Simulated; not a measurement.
**Geometry relaxation of PtS$_{2}$ (part 1 of 2)**

- system: PtS$_{2}$ (slab, 6 atoms in the cell)
- method: DFT PBE+D3(BJ), scalar-relativistic, plane waves, PAW, PAW set soft_1, no spin polarisation

The input holds or restrains some coordinates. Forces given for the steps count only the free coordinates.

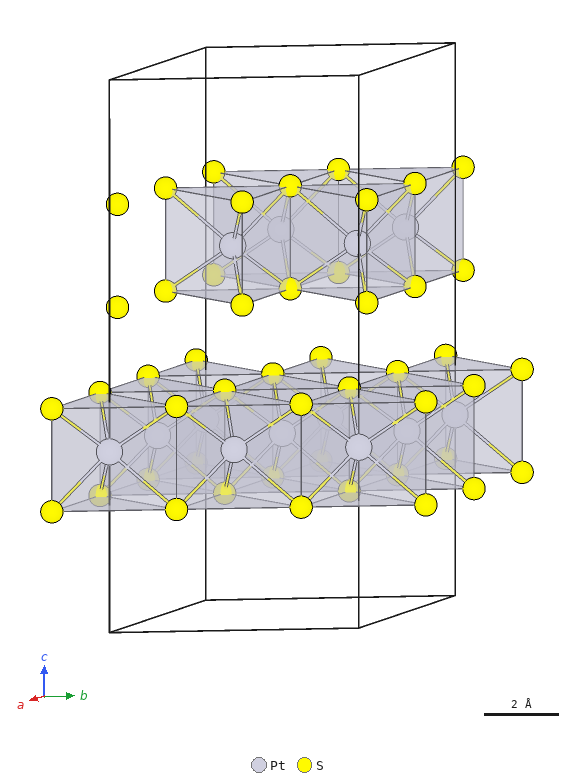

Fig. 1: The input geometry (polyhedral view of the 2 × 2 repeat of the cell, with the vacuum cut short, seen slightly off an axis; polyhedra are completed across the faces of the cell). An atom can appear more than once, as a periodic image.

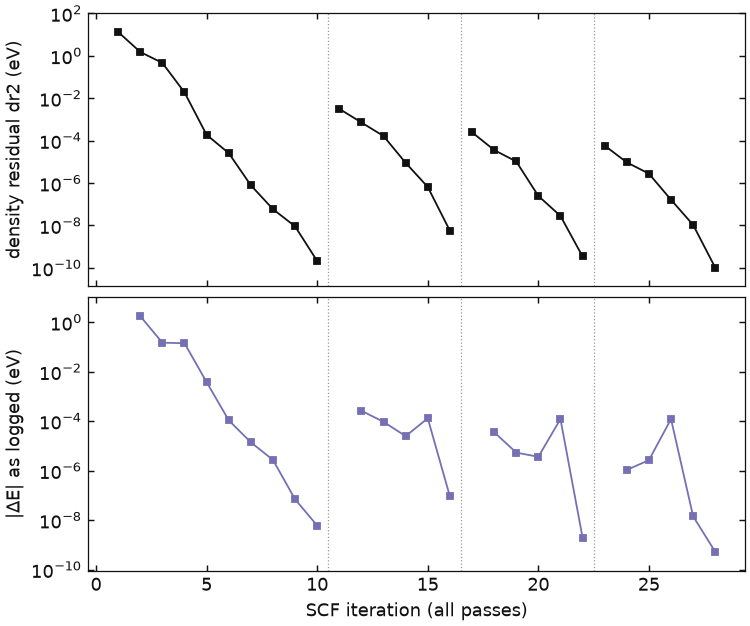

Fig. 2: Convergence of the self-consistent field: density residual dr2 and size of the energy change against the SCF iteration. The dotted lines part the SCF passes of the relaxation: geometry steps, rejected trials and re-solves on a re-selected basis. The passes take 10, 6, 6 and 6 iterations.

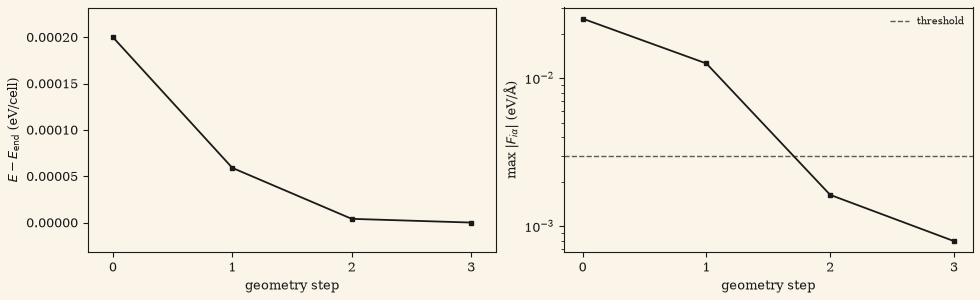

Fig. 3: Progress of the restrained relaxation, step by step (the first geometry is step 0 here and step 1 in the log). Pt4 moves most: 0.015 Å. By element the largest moves are Pt 0.015 Å, S 0.013 Å. The lattice vectors keep their values. The energy falls by 0.2 meV per cell of the calculation in 3 geometry steps. Largest force component: 0.025 eV/Å at the start, 0.00079 eV/Å at the end. (Atoms are counted from 1 in the order of the input.)

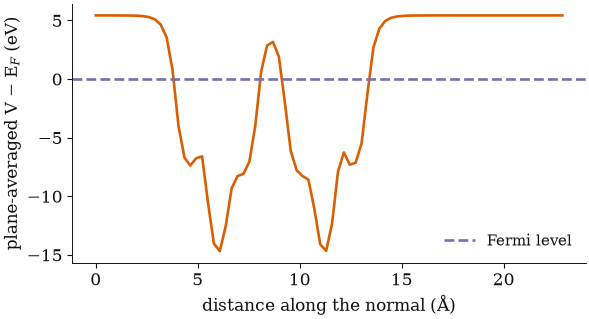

Fig. 4: Plane average of the electrostatic potential energy of an electron across the cell, from the Fermi level. The vacuum level lies 5.43 eV above the Fermi level.

These pictures come from the run below.

Input file
```yaml
crystal:
  lattice:
    - [3.4284631107, 0.0, 0.0]
    - [-1.7142315553, 2.9691361498, 0.0]
    - [0.0, 0.0, 23.1690080677]
  atoms:
    - { symbol: Pt, position: [0.0, 0.0, 0.2580653546] }
    - { symbol: S, position: [0.3333333333, 0.6666666667, 0.3166014978] }
    - { symbol: S, position: [0.3333333333, 0.6666666667, 0.1942249745] }
    - { symbol: Pt, position: [1.1666666667, 1.6666666667, 0.4851793718] }
    - { symbol: S, position: [0.8333333333, 1.0, 0.5490094733] }
    - { symbol: S, position: [0.8333333333, 1.0, 0.4266401648] }
basis:
  ecutwfc: 420
kpoints:
  mp_grid: { grid: [12, 12, 1] }
hamiltonian:
  xc: pbe
  pseudopotentials: { kind: paw, paw: { folder: soft_1 } }
  dispersion: d3bj
scf:
  occupations: { method: gaussian, width: 0.1 }
output:
  forces: true
  eigenvalues: true
relax:
  adjacent_minimum: "off"
  f_tol: 0.003
  max_steps: 20
  constraints: [{ site: 2 }, { sites: [0, 1, 3, 4, 5], fix: xy }]
efield:
  axis: 3
  dipole_correction: true
  ramp_width: 0.04
```

Run as:
```bash
dft run input.yaml --threads 1 --pin off --max-ram 3072MiB --backend cpu --events-out ev --progress --plain --runs-dir out
```

Log
```
Engine: dft, x86_64-unknown-linux-gnu
Pseudopotentials: kind: paw
Pseudopotential: Pt, paw, valence charge 18, recommended cutoff 420 eV (normal), [file]
Pseudopotential: S, paw, valence charge 6, recommended cutoff 420 eV (normal), [file]
Functional definition: PBE
  parameter kappa = 0.804
  parameter beta = 0.06672455060314922
  exchange = pbe_x(kappa = kappa, mu = beta*pi^2/3)
  correlation = pbe_c(beta = beta)
Crystal: 6 atoms, lattice volume = 235.851 Å³
Basis set: ecut = 420 eV, 4565 PW (Γ), exchange–correlation on 48×48×320 points (8 copies of the dense FFT grid, shifted against one another)
Bands: 36, of which v1, the nominal top of the filled ones, is band 30 counted from 1 (29 counted from 0)
Symmetry: 1 space group operations
Space group: P1 (ITA 1), of the structure as read, at distance tolerance 6.2e-5 Å
k-points: 74 of 144 (time reversal used)
Non-local potential: Pt, projectors of the file, l = 0: 3, l = 1: 2, l = 2: 2, l = 3: 1
Non-local potential: S, projectors of the file, l = 0: 2, l = 1: 2, l = 2: 1
PAW form: soft (Blöchl's): semilocal exchange-correlation on the pseudo side does not see the compensation charge
PAW one-centre angular grid: Pt, 590 points (default); XC on 64 Gauss nodes
PAW one-centre angular grid: S, 110 points (default); XC on 64 Gauss nodes
Initial density: superposition of atomic densities (neutral atoms: chi_scale 0, normalization atom)
Initial wavefunctions: pseudopotential atomic-orbital guess
Functional: x = pbe(κ = 0.804, μ = 0.2195149727645171), c = pbe(β = 0.06672455060314922)
SCF iter   1: F=—  HF=-28660.530634 eV  |F-HF|=—  |Δ(HF+E_count)|=         —  Δρ=6.19e-2  dr2=1.32e1  ethr=3.10e-3  p=-0.000 e·Å  D=-5.85e-7 V/Å  ΔV_dip=0.00 eV  dr2_dipole=1.36e-6  V_vac-E_F(+/−)=4.73/4.73 eV  ⟨swp⟩=10.9  Hψ=15365  notcnv=0
efield: sawtooth ramp at fractional position 0.8516 (placed from the atoms, in the widest stretch of the axis that holds none; the zero of the levels goes with the place), width 0.0400; the density the first Hamiltonian is built on has a dipole p = -0.000 e·Å; the dipole correction subtracts the counter field D = -5.85e-7 V/Å, which shifts the + side's vacuum level by +0.00 eV against the − side's; the planar-averaged density in the ramp window peaks in size at 3.9e-6 e/Å³
preconditioner: auto → LDOS  [metal: Δε(μ)=0.011 eV  Ē_g=7.829 eV  σ=0.100 eV  W_gap=0.06  n_scr=34 (ndim 8)  ℏωp=16.0 eV  f_vac=0.507  D(μ)=4.99/eV (n_scr^D=14)  β→1.0]
SCF iter   2: F=—  HF=-28658.780493 eV  |F-HF|=—  |Δ(HF+E_count)|=    1.75e0  Δρ=1.81e-2  dr2=1.51e0  ethr=3.10e-3  p=-0.001 e·Å  D=-8.19e-4 V/Å  ΔV_dip=0.02 eV  dr2_dipole=2.33e-4  V_vac-E_F(+/−)=5.16/5.14 eV  ⟨swp⟩=3.0  Hψ=5946  notcnv=0  defer=89
SCF iter   3: F=—  HF=-28658.632750 eV  |F-HF|=—  |Δ(HF+E_count)|=   1.48e-1  Δρ=1.12e-2  dr2=4.59e-1  ethr=2.52e-3  p=0.001 e·Å  D=5.98e-4 V/Å  ΔV_dip=-0.01 eV  dr2_dipole=9.46e-6  V_vac-E_F(+/−)=5.59/5.60 eV  ⟨swp⟩=4.2  Hψ=6648  notcnv=0  defer=83
SCF iter   4: F=—  HF=-28658.492105 eV  |F-HF|=—  |Δ(HF+E_count)|=   1.41e-1  Δρ=1.90e-3  dr2=1.88e-2  ethr=7.65e-4  p=0.000 e·Å  D=5.29e-5 V/Å  ΔV_dip=-0.00 eV  dr2_dipole=3.17e-8  V_vac-E_F(+/−)=5.40/5.40 eV  ⟨swp⟩=3.9  Hψ=6300  notcnv=0  defer=89
SCF iter   5: F=—  HF=-28658.488333 eV  |F-HF|=—  |Δ(HF+E_count)|=   3.77e-3  Δρ=3.81e-4  dr2=1.87e-4  ethr=3.13e-5  p=0.000 e·Å  D=5.45e-5 V/Å  ΔV_dip=-0.00 eV  dr2_dipole=2.48e-7  V_vac-E_F(+/−)=5.43/5.43 eV  ⟨swp⟩=2.5  Hψ=4743  notcnv=0  defer=88
SCF iter   6: F=—  HF=-28658.488441 eV  |F-HF|=—  |Δ(HF+E_count)|=   1.08e-4  Δρ=8.73e-5  dr2=2.58e-5  ethr=3.12e-7  p=0.000 e·Å  D=2.95e-5 V/Å  ΔV_dip=-0.00 eV  dr2_dipole=1.11e-8  V_vac-E_F(+/−)=5.43/5.43 eV  ⟨swp⟩=3.1  Hψ=5732  notcnv=0  defer=88
SCF iter   7: F=—  HF=-28658.488455 eV  |F-HF|=—  |Δ(HF+E_count)|=   1.39e-5  Δρ=2.03e-5  dr2=7.86e-7  ethr=4.30e-8  p=0.000 e·Å  D=2.02e-5 V/Å  ΔV_dip=-0.00 eV  dr2_dipole=3.77e-9  V_vac-E_F(+/−)=5.43/5.43 eV  ⟨swp⟩=2.3  Hψ=4132  notcnv=0  defer=88
iter 8 did not close the SCF: its close was put off until two iterations running show no level that it waits for move by more than its bar (scf_convergence_deferred on its scf_iter line)
SCF iter   8: F=-28658.488458 eV  HF=-28658.488458 eV  |F-HF|=5.58e-8  |Δ(HF+E_count)|=   2.70e-6  Δρ=4.63e-6  dr2=5.88e-8  ethr=3.75e-10  p=0.000 e·Å  D=1.42e-5 V/Å  ΔV_dip=-0.00 eV  dr2_dipole=3.31e-10  V_vac-E_F(+/−)=5.43/5.43 eV  ⟨swp⟩=16.3  Hψ=15434  notcnv=0
iter 9 did not close the SCF: its close was put off until two iterations running show no level that it waits for move by more than its bar (scf_convergence_deferred on its scf_iter line)
SCF iter   9: F=-28658.488458 eV  HF=-28658.488458 eV  |F-HF|=3.76e-9  |Δ(HF+E_count)|=   6.92e-8  Δρ=1.08e-6  dr2=9.06e-9  ethr=9.79e-11  p=0.000 e·Å  D=1.31e-5 V/Å  ΔV_dip=-0.00 eV  dr2_dipole=8.84e-12  V_vac-E_F(+/−)=5.43/5.43 eV  ⟨swp⟩=3.5  Hψ=10447  notcnv=0
SCF iter  10: F=-28658.488458 eV  HF=-28658.488458 eV  |F-HF|=4.41e-9  |Δ(HF+E_count)|=   5.97e-9  Δρ=2.96e-7  dr2=2.12e-10  ethr=1.51e-11  p=0.000 e·Å  D=1.28e-5 V/Å  ΔV_dip=-0.00 eV  dr2_dipole=3.99e-14  V_vac-E_F(+/−)=5.43/5.43 eV  ⟨swp⟩=2.1  Hψ=7118  notcnv=0
SCF 1 converged in 10 iterations: F = -28658.488458 eV  dr2 = 2.12e-10
  greatest PAW one-centre occupation: 1.000 electrons in one spin orbital (limit 2), on the Pt atom at site 3 (counted from 0), in its partial waves of l = 0
relax step   1: F+E_penalty+E_count = -28658.48845784 eV  Δ(F+E_penalty+E_count) = +0.000e0 eV  max|allowed force component| = 2.524e-2 eV/Å  Δτ_max = 0.0000 Å  (10 SCF iters, dr2 threshold 2.25e-7 eV, accepted)
Initial density: handed on by an earlier stage of this run
Initial wavefunctions: those handed on with the density
iter 1 solved again at ethr=5.13e-6 eV; its pass at ethr=3.10e-3 eV (dr2=3.08e-3 eV) is discarded
SCF iter   1: F=—  HF=-28658.489110 eV  |F-HF|=—  |Δ(HF+E_count)|=         —  Δρ=2.35e-3  dr2=3.15e-3  ethr=5.13e-6  p=0.000 e·Å  D=1.30e-5 V/Å  ΔV_dip=-0.00 eV  dr2_dipole=5.76e-11  V_vac-E_F(+/−)=5.43/5.43 eV  ⟨swp⟩=3.4  Hψ=9985  notcnv=0  defer=92
efield: sawtooth ramp at fractional position 0.8516 (handed on by an earlier solve), width 0.0400; the density the first Hamiltonian is built on has a dipole p = 0.000 e·Å; the dipole correction subtracts the counter field D = 1.30e-5 V/Å, which shifts the + side's vacuum level by -0.00 eV against the − side's; the planar-averaged density in the ramp window peaks in size at 1.5e-6 e/Å³
preconditioner: auto → LDOS  [metal: Δε(μ)=0.049 eV  Ē_g=7.817 eV  σ=0.100 eV  W_gap=0.27  n_scr=34 (ndim 8)  ℏωp=16.0 eV  f_vac=0.511  D(μ)=2.41/eV (n_scr^D=10)  β→1.0]
SCF iter   2: F=—  HF=-28658.488847 eV  |F-HF|=—  |Δ(HF+E_count)|=   2.62e-4  Δρ=3.06e-4  dr2=7.17e-4  ethr=5.13e-6  p=0.000 e·Å  D=2.00e-4 V/Å  ΔV_dip=-0.00 eV  dr2_dipole=9.76e-6  V_vac-E_F(+/−)=5.43/5.43 eV  ⟨swp⟩=2.0  Hψ=4534  notcnv=0  defer=92
SCF iter   3: F=—  HF=-28658.488754 eV  |F-HF|=—  |Δ(HF+E_count)|=   9.37e-5  Δρ=1.39e-4  dr2=1.64e-4  ethr=1.20e-6  p=0.000 e·Å  D=1.03e-4 V/Å  ΔV_dip=-0.00 eV  dr2_dipole=7.20e-6  V_vac-E_F(+/−)=5.43/5.43 eV  ⟨swp⟩=2.0  Hψ=4643  notcnv=0  defer=92
SCF iter   4: F=—  HF=-28658.488729 eV  |F-HF|=—  |Δ(HF+E_count)|=   2.46e-5  Δρ=2.44e-5  dr2=8.99e-6  ethr=2.73e-7  p=0.000 e·Å  D=7.27e-5 V/Å  ΔV_dip=-0.00 eV  dr2_dipole=7.98e-7  V_vac-E_F(+/−)=5.43/5.43 eV  ⟨swp⟩=2.4  Hψ=4216  notcnv=0  defer=92
SCF iter   5: F=—  HF=-28658.488599 eV  |F-HF|=—  |Δ(HF+E_count)|=   1.30e-4  Δρ=1.11e-5  dr2=6.53e-7  ethr=1.50e-8  p=0.000 e·Å  D=3.79e-5 V/Å  ΔV_dip=-0.00 eV  dr2_dipole=2.17e-8  V_vac-E_F(+/−)=5.43/5.43 eV  ⟨swp⟩=2.0  Hψ=3887  notcnv=0  defer=92
SCF iter   6: F=-28658.488599 eV  HF=-28658.488599 eV  |F-HF|=8.45e-9  |Δ(HF+E_count)|=   9.09e-8  Δρ=1.45e-6  dr2=5.67e-9  ethr=6.64e-11  p=0.000 e·Å  D=3.65e-5 V/Å  ΔV_dip=-0.00 eV  dr2_dipole=4.85e-10  V_vac-E_F(+/−)=5.43/5.43 eV  ⟨swp⟩=12.9  Hψ=15946  notcnv=0
SCF 2 converged in 6 iterations: F = -28658.488599 eV  dr2 = 5.67e-9
relax step   2: F+E_penalty+E_count = -28658.48859871 eV  Δ(F+E_penalty+E_count) = -1.409e-4 eV  max|allowed force component| = 1.257e-2 eV/Å  Δτ_max = 0.0243 Å  (6 SCF iters, dr2 threshold 3.98e-8 eV, accepted)
```

Time and hardware: the PBE+D3(BJ) relaxation behind this (6 atoms in its input) took 1.9 min (wall time) on one thread of Intel Xeon 6975P-C (Granite Rapids), with a peak memory of 0.77 GiB. The host was shared, and the program was a development build.
